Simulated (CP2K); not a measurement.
# Near-edge X-ray absorption of cyclopentadiene by TDDFT, part 2 of 3

Aim: the absorption lines of gas-phase cyclopentadiene (C K edge), atom by atom, and how they depend on functional, basis and the core-level correction.

CP2K 2026.2; core excitations of cyclopentadiene by linear-response TDDFT with core-valence separation.

So far. Step 2 (Relaxing the start structure): The optimisation converged. Bond lengths (Å): C1–C2 1.503, C1–C5 1.502, C2–C3 1.356, C3–C4 1.466, C4–C5 1.356, C–H 1.087 to 1.105.

## 4. GW2X correction, C K edge

Level of this step: core excitations by linear-response TDDFT with core-valence separation, all-electron GAPW, PBEh(45%), GW2X correction of the core level (CP2K).

Changed: GW2X switched on. The orbitals of the earlier run with this functional and basis are copied in, so most of the SCF is skipped.

run.inp reads:

```
&GLOBAL
  PROJECT mol
  RUN_TYPE ENERGY
  PRINT_LEVEL LOW
  PREFERRED_DIAG_LIBRARY SCALAPACK
&END GLOBAL
&FORCE_EVAL
  &DFT
    BASIS_SET_FILE_NAME EMSL_BASIS_SETS
    POTENTIAL_FILE_NAME POTENTIAL
    AUTO_BASIS RI_XAS MEDIUM
    CHARGE 0
    &MGRID
      CUTOFF 300
      REL_CUTOFF 50
      NGRIDS 5
    &END MGRID
    &QS
      METHOD GAPW
    &END QS
    &POISSON
      PERIODIC NONE
      PSOLVER WAVELET
    &END POISSON
    &SCF
      SCF_GUESS RESTART
      EPS_SCF 1.0E-07
      MAX_SCF 60
    &END SCF
    &XC
      &XC_FUNCTIONAL
        &HYB_GGA_XC_PBEH
          _BETA 0.45
        &END HYB_GGA_XC_PBEH
      &END XC_FUNCTIONAL
      &HF
        FRACTION 0.45
        &MEMORY
          MAX_MEMORY 6000
        &END MEMORY
      &END HF
    &END XC
    &XAS_TDP
      &DONOR_STATES
        DEFINE_EXCITED BY_INDEX
        ATOM_LIST 1 2 3
        STATE_TYPES 1s 1s 1s
        N_SEARCH 5
        LOCALIZE
      &END DONOR_STATES
      TAMM_DANCOFF T
      N_EXCITED 30
      GRID C 150 200
      &KERNEL
        RI_REGION 3
        &XC_FUNCTIONAL
          &HYB_GGA_XC_PBEH
            _BETA 0.45
          &END HYB_GGA_XC_PBEH
        &END XC_FUNCTIONAL
        &EXACT_EXCHANGE
          FRACTION 0.45
        &END EXACT_EXCHANGE
      &END KERNEL
      &GW2X
      &END GW2X
    &END XAS_TDP
    &LOCALIZE
    &END LOCALIZE
  &END DFT
  &SUBSYS
    &CELL
      ABC 13 13 13
      PERIODIC NONE
    &END CELL
    &TOPOLOGY
      &CENTER_COORDINATES
      &END CENTER_COORDINATES
    &END TOPOLOGY
    &COORD
      C    -0.628202   -0.928619    0.061246
      C    -1.053459    0.456813   -0.336826
      C     0.021312    1.281255   -0.275008
      C     1.194654    0.515473    0.155316
      C     0.836735   -0.776859    0.357851
      H    -0.814847   -1.664993   -0.740502
      H    -1.190948   -1.298766    0.936703
      H    -2.066684    0.726680   -0.622872
      H     0.028335    2.344965   -0.506205
      H     2.190854    0.933429    0.289189
      H     1.482248   -1.589379    0.681107
    &END COORD
    &KIND C
      BASIS_SET aug-cc-pVDZ
      POTENTIAL ALL
    &END KIND
    &KIND H
      BASIS_SET aug-cc-pVDZ
      POTENTIAL ALL
    &END KIND
  &END SUBSYS
&END FORCE_EVAL
```

The run is started by

```console
$ OMP_NUM_THREADS=4 cp2k.psmp -i run.inp -o run.out
```

Numbers of over 12 decimals in the logs are rounded to 6 here.

Log:

```text
 [... SCF ...]
 Total energy:                                              -193.911208
 [...]
  # Start of calculations for donor state of type 1s for atom   2 of kind C
    The following localized MO(s) have been associated with the donor state(s)
    based on the overlap with the components of a minimal STO basis:
                                             Spin   MO index     overlap(sum)
                                                1          2          0.98286
    The next best overlap for spin 1 is 0.00000 for MO with index    1
    Mulliken population analysis retricted to the associated MO(s) yields:
                                                  Spin  MO index     charge
                                                     1         2      0.982
    - GW2X correction for donor MO with spin  1 and MO index    2:
                             iteration                convergence (eV)
                                     1                       11.119029
                                     2                        2.284986
                                     3                        0.035729
                                     4                        0.000008
      Final GW2X shift for this donor MO (eV):   5.663606
    Calculations done:
    First singlet XAS excitation energy (eV):                286.529348
    Ionization potentials for XPS (GW2X):                    291.527916
  # Start of calculations for donor state of type 1s for atom   3 of kind C
    The following localized MO(s) have been associated with the donor state(s)
    based on the overlap with the components of a minimal STO basis:
                                             Spin   MO index     overlap(sum)
                                                1          4          0.98125
    The next best overlap for spin 1 is 0.00000 for MO with index    1
    Mulliken population analysis retricted to the associated MO(s) yields:
                                                  Spin  MO index     charge
                                                     1         4      0.980
    - GW2X correction for donor MO with spin  1 and MO index    4:
                             iteration                convergence (eV)
[...]
Final GW2X shift for this donor MO (eV):   5.920421
    Calculations done:
    First singlet XAS excitation energy (eV):                287.154043
    Ionization potentials for XPS (GW2X):                    291.785922
  # Computing the RI 3-center Exchange integrals for batch    2(/   2) of 1 atoms of kind: C
  # Start of calculations for donor state of type 1s for atom   1 of kind C
    The following localized MO(s) have been associated with the donor state(s)
    based on the overlap with the components of a minimal STO basis:
                                             Spin   MO index     overlap(sum)
                                                1          1          0.98628
    The next best overlap for spin 1 is 0.00000 for MO with index    1
    Mulliken population analysis retricted to the associated MO(s) yields:
                                                  Spin  MO index     charge
                                                     1         1      0.986
    - GW2X correction for donor MO with spin  1 and MO index    1:
                             iteration                convergence (eV)
[...]
3                        0.011448
                                     4                        0.000001
      Final GW2X shift for this donor MO (eV):   6.088277
    Calculations done:
    First singlet XAS excitation energy (eV):                288.816085
    Ionization potentials for XPS (GW2X):                    292.114919
  !===========================================================================!
  !     End of TDDFPT driven X-rays absorption spectroscopy calculations      !
  !===========================================================================!
 ENERGY| Total FORCE_EVAL ( QS ) energy [hartree]           -192.802440
```

Elapsed: 29 s, on 4 threads of Arm Neoverse N1, shared host; peak memory 1.9 GiB; 85 s of CPU time.

The closing ENERGY line (-192.802 Ha) differs from the SCF total energy (-193.911 Ha); it is printed after the GW2X step and isn't used here.

Against PBEh(45%) in aug-cc-pVDZ, the leading lines move by +6.09 eV (C1, to 290.14), +5.66 eV (C2, to 286.53) and +5.92 eV (C3, to 287.15).

```tsv
atom	GW2X shift (eV)	core ionisation energy (eV)	leading line (eV)	term value (eV)
C1	6.09	292.11	290.14	1.97
C2	5.66	291.53	286.53	5.00
C3	5.92	291.79	287.15	4.64
```

## 5. Another functional, C K edge

Changed: functional from PBEh(45%) to PBE0.

run.inp reads:

```
&GLOBAL
  PROJECT mol
  RUN_TYPE ENERGY
  PRINT_LEVEL LOW
  PREFERRED_DIAG_LIBRARY SCALAPACK
&END GLOBAL
&FORCE_EVAL
  &DFT
    BASIS_SET_FILE_NAME EMSL_BASIS_SETS
    POTENTIAL_FILE_NAME POTENTIAL
    AUTO_BASIS RI_XAS MEDIUM
    CHARGE 0
    &MGRID
      CUTOFF 300
      REL_CUTOFF 50
      NGRIDS 5
    &END MGRID
    &QS
      METHOD GAPW
    &END QS
    &POISSON
      PERIODIC NONE
      PSOLVER WAVELET
    &END POISSON
    &SCF
      SCF_GUESS ATOMIC
      EPS_SCF 1.0E-07
      MAX_SCF 60
    &END SCF
    &XC
      &XC_FUNCTIONAL
        &HYB_GGA_XC_PBEH
        &END HYB_GGA_XC_PBEH
      &END XC_FUNCTIONAL
      &HF
        FRACTION 0.25
        &MEMORY
          MAX_MEMORY 6000
        &END MEMORY
      &END HF
    &END XC
    &XAS_TDP
      &DONOR_STATES
        DEFINE_EXCITED BY_INDEX
        ATOM_LIST 1 2 3
        STATE_TYPES 1s 1s 1s
        N_SEARCH 5
        LOCALIZE
      &END DONOR_STATES
      TAMM_DANCOFF T
      N_EXCITED 30
      GRID C 150 200
      &KERNEL
        RI_REGION 3
        &XC_FUNCTIONAL
          &HYB_GGA_XC_PBEH
          &END HYB_GGA_XC_PBEH
        &END XC_FUNCTIONAL
        &EXACT_EXCHANGE
          FRACTION 0.25
        &END EXACT_EXCHANGE
      &END KERNEL
    &END XAS_TDP
    &LOCALIZE
    &END LOCALIZE
  &END DFT
  &SUBSYS
    &CELL
      ABC 13 13 13
      PERIODIC NONE
    &END CELL
    &TOPOLOGY
      &CENTER_COORDINATES
      &END CENTER_COORDINATES
    &END TOPOLOGY
    &COORD
      C    -0.628202   -0.928619    0.061246
      C    -1.053459    0.456813   -0.336826
      C     0.021312    1.281255   -0.275008
      C     1.194654    0.515473    0.155316
      C     0.836735   -0.776859    0.357851
      H    -0.814847   -1.664993   -0.740502
      H    -1.190948   -1.298766    0.936703
      H    -2.066684    0.726680   -0.622872
      H     0.028335    2.344965   -0.506205
      H     2.190854    0.933429    0.289189
      H     1.482248   -1.589379    0.681107
    &END COORD
    &KIND C
      BASIS_SET aug-cc-pVDZ
      POTENTIAL ALL
    &END KIND
    &KIND H
      BASIS_SET aug-cc-pVDZ
      POTENTIAL ALL
    &END KIND
  &END SUBSYS
&END FORCE_EVAL
```

Log:

```text
 [... SCF ...]
 Total energy:                                              -193.886725
 [...]
  # Start of calculations for donor state of type 1s for atom   2 of kind C
    The following localized MO(s) have been associated with the donor state(s)
    based on the overlap with the components of a minimal STO basis:
                                             Spin   MO index     overlap(sum)
                                                1          2          0.97934
[...]
Mulliken population analysis retricted to the associated MO(s) yields:
                                                  Spin  MO index     charge
                                                     1         1      0.983
    Calculations done:
    First singlet XAS excitation energy (eV):                276.167821
  !===========================================================================!
  !     End of TDDFPT driven X-rays absorption spectroscopy calculations      !
  !===========================================================================!
 ENERGY| Total FORCE_EVAL ( QS ) energy [hartree]           -193.886725
```

Wall time 71 s (4 threads); peak memory 1.9 GiB.

Against PBEh(45%) in aug-cc-pVDZ, the leading lines move by -6.49 eV (C1, to 277.56), -5.60 eV (C2, to 275.27) and -5.72 eV (C3, to 275.51); the strength of C1's goes from 0.0098 to 0.0046. The next line of C1 over the strength cut lies 0.73 eV higher, against 0.68.

## 6. GW2X on another functional, C K edge

Changed: functional from PBEh(45%) to PBE0 and GW2X switched on. The orbitals of the earlier run with this functional and basis are copied in, so most of the SCF is skipped.

run.inp reads:

```
&GLOBAL
  PROJECT mol
  RUN_TYPE ENERGY
  PRINT_LEVEL LOW
  PREFERRED_DIAG_LIBRARY SCALAPACK
&END GLOBAL
&FORCE_EVAL
  &DFT
    BASIS_SET_FILE_NAME EMSL_BASIS_SETS
    POTENTIAL_FILE_NAME POTENTIAL
    AUTO_BASIS RI_XAS MEDIUM
    CHARGE 0
    &MGRID
      CUTOFF 300
      REL_CUTOFF 50
      NGRIDS 5
    &END MGRID
    &QS
      METHOD GAPW
    &END QS
    &POISSON
      PERIODIC NONE
      PSOLVER WAVELET
    &END POISSON
    &SCF
      SCF_GUESS RESTART
      EPS_SCF 1.0E-07
      MAX_SCF 60
    &END SCF
    &XC
      &XC_FUNCTIONAL
        &HYB_GGA_XC_PBEH
        &END HYB_GGA_XC_PBEH
      &END XC_FUNCTIONAL
      &HF
        FRACTION 0.25
        &MEMORY
          MAX_MEMORY 6000
        &END MEMORY
      &END HF
    &END XC
    &XAS_TDP
      &DONOR_STATES
        DEFINE_EXCITED BY_INDEX
        ATOM_LIST 1 2 3
        STATE_TYPES 1s 1s 1s
        N_SEARCH 5
        LOCALIZE
      &END DONOR_STATES
      TAMM_DANCOFF T
      N_EXCITED 30
      GRID C 150 200
      &KERNEL
        RI_REGION 3
        &XC_FUNCTIONAL
          &HYB_GGA_XC_PBEH
          &END HYB_GGA_XC_PBEH
        &END XC_FUNCTIONAL
        &EXACT_EXCHANGE
          FRACTION 0.25
        &END EXACT_EXCHANGE
      &END KERNEL
      &GW2X
      &END GW2X
    &END XAS_TDP
    &LOCALIZE
    &END LOCALIZE
  &END DFT
  &SUBSYS
    &CELL
      ABC 13 13 13
      PERIODIC NONE
    &END CELL
    &TOPOLOGY
      &CENTER_COORDINATES
      &END CENTER_COORDINATES
    &END TOPOLOGY
    &COORD
      C    -0.628202   -0.928619    0.061246
      C    -1.053459    0.456813   -0.336826
      C     0.021312    1.281255   -0.275008
      C     1.194654    0.515473    0.155316
      C     0.836735   -0.776859    0.357851
      H    -0.814847   -1.664993   -0.740502
      H    -1.190948   -1.298766    0.936703
      H    -2.066684    0.726680   -0.622872
      H     0.028335    2.344965   -0.506205
      H     2.190854    0.933429    0.289189
      H     1.482248   -1.589379    0.681107
    &END COORD
    &KIND C
      BASIS_SET aug-cc-pVDZ
      POTENTIAL ALL
    &END KIND
    &KIND H
      BASIS_SET aug-cc-pVDZ
      POTENTIAL ALL
    &END KIND
  &END SUBSYS
&END FORCE_EVAL
```

Log:

```text
 [... SCF ...]
 Total energy:                                              -193.886725
 [...]
  # Start of calculations for donor state of type 1s for atom   2 of kind C
    The following localized MO(s) have been associated with the donor state(s)
    based on the overlap with the components of a minimal STO basis:
                                             Spin   MO index     overlap(sum)
                                                1          2          0.97934
[...]
4                        0.000001
      Final GW2X shift for this donor MO (eV):  13.300282
    Calculations done:
    First singlet XAS excitation energy (eV):                289.468102
    Ionization potentials for XPS (GW2X):                    291.981180
  !===========================================================================!
  !     End of TDDFPT driven X-rays absorption spectroscopy calculations      !
  !===========================================================================!
 ENERGY| Total FORCE_EVAL ( QS ) energy [hartree]           -192.792983
```

Elapsed: 29 s, on 4 threads; peak memory 1.9 GiB.

The closing ENERGY line (-192.793 Ha) differs from the SCF total energy (-193.887 Ha); it is printed after the GW2X step and isn't used here.

Against PBEh(45%) in aug-cc-pVDZ, the leading lines move by +6.81 eV (C1, to 290.86), +7.29 eV (C2, to 288.16) and +7.44 eV (C3, to 288.67). The next line of C1 over the strength cut lies 0.74 eV higher, against 0.68.

```tsv
atom	GW2X shift (eV)	core ionisation energy (eV)	leading line (eV)	term value (eV)
C1	13.30	291.98	290.86	1.12
C2	12.88	291.35	288.16	3.19
C3	13.16	291.64	288.67	2.97
```

## 7. Another basis, C K edge

Changed: basis from aug-cc-pVDZ to 6-311G**.

run.inp reads:

```
&GLOBAL
  PROJECT mol
  RUN_TYPE ENERGY
  PRINT_LEVEL LOW
  PREFERRED_DIAG_LIBRARY SCALAPACK
&END GLOBAL
&FORCE_EVAL
  &DFT
    BASIS_SET_FILE_NAME EMSL_BASIS_SETS
    POTENTIAL_FILE_NAME POTENTIAL
    AUTO_BASIS RI_XAS MEDIUM
    CHARGE 0
    &MGRID
      CUTOFF 300
      REL_CUTOFF 50
      NGRIDS 5
    &END MGRID
    &QS
      METHOD GAPW
    &END QS
    &POISSON
      PERIODIC NONE
      PSOLVER WAVELET
    &END POISSON
    &SCF
      SCF_GUESS ATOMIC
      EPS_SCF 1.0E-07
      MAX_SCF 60
    &END SCF
    &XC
      &XC_FUNCTIONAL
        &HYB_GGA_XC_PBEH
          _BETA 0.45
        &END HYB_GGA_XC_PBEH
      &END XC_FUNCTIONAL
      &HF
        FRACTION 0.45
        &MEMORY
          MAX_MEMORY 6000
        &END MEMORY
      &END HF
    &END XC
    &XAS_TDP
      &DONOR_STATES
        DEFINE_EXCITED BY_INDEX
        ATOM_LIST 1 2 3
        STATE_TYPES 1s 1s 1s
        N_SEARCH 5
        LOCALIZE
      &END DONOR_STATES
      TAMM_DANCOFF T
      N_EXCITED 30
      GRID C 150 200
      &KERNEL
        RI_REGION 3
        &XC_FUNCTIONAL
          &HYB_GGA_XC_PBEH
            _BETA 0.45
          &END HYB_GGA_XC_PBEH
        &END XC_FUNCTIONAL
        &EXACT_EXCHANGE
          FRACTION 0.45
        &END EXACT_EXCHANGE
      &END KERNEL
    &END XAS_TDP
    &LOCALIZE
    &END LOCALIZE
  &END DFT
  &SUBSYS
    &CELL
      ABC 13 13 13
      PERIODIC NONE
    &END CELL
    &TOPOLOGY
      &CENTER_COORDINATES
      &END CENTER_COORDINATES
    &END TOPOLOGY
    &COORD
      C    -0.628202   -0.928619    0.061246
      C    -1.053459    0.456813   -0.336826
      C     0.021312    1.281255   -0.275008
      C     1.194654    0.515473    0.155316
      C     0.836735   -0.776859    0.357851
      H    -0.814847   -1.664993   -0.740502
      H    -1.190948   -1.298766    0.936703
      H    -2.066684    0.726680   -0.622872
      H     0.028335    2.344965   -0.506205
      H     2.190854    0.933429    0.289189
      H     1.482248   -1.589379    0.681107
    &END COORD
    &KIND C
      BASIS_SET 6-311G**
      POTENTIAL ALL
    &END KIND
    &KIND H
      BASIS_SET 6-311G**
      POTENTIAL ALL
    &END KIND
  &END SUBSYS
&END FORCE_EVAL
```

Log:

```text
 [... SCF ...]
 Total energy:                                              -193.931304
 [...]
  # Start of calculations for donor state of type 1s for atom   2 of kind C
    The following localized MO(s) have been associated with the donor state(s)
    based on the overlap with the components of a minimal STO basis:
                                             Spin   MO index     overlap(sum)
                                                1          2          0.99946
[...]
Mulliken population analysis retricted to the associated MO(s) yields:
                                                  Spin  MO index     charge
                                                     1         1      1.000
    Calculations done:
    First singlet XAS excitation energy (eV):                282.479485
  !===========================================================================!
  !     End of TDDFPT driven X-rays absorption spectroscopy calculations      !
  !===========================================================================!
 ENERGY| Total FORCE_EVAL ( QS ) energy [hartree]           -193.931304
```

Wall time 50 s (4 threads); peak memory 1.5 GiB; 2 min of CPU time.

Against PBEh(45%) in aug-cc-pVDZ, the leading lines move by +0.47 eV (C1, to 284.52), -0.30 eV (C2, to 280.57) and -0.28 eV (C3, to 280.95); the strength of C1's goes from 0.0098 to 0.0192. The next line of C1 over the strength cut lies 0.74 eV higher, against 0.68.

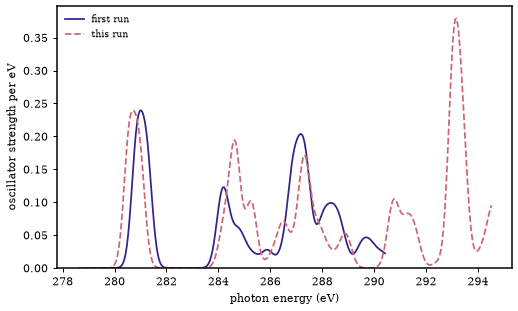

This run beside the first.

(Continued in part 3 of 3.)

[Banner, clock and machine lines of the logs are left out without a mark of their own.]

[Logs are printed without paths, hosts, clocks, repeated set-up lines and the standing remarks that a program may print on its own settings, such as how far it seeks lower states.]

[Hosts, paths, dates, database ids (printed as entryN), source tags and the programs' standing remarks are cut or masked in the printed files.]
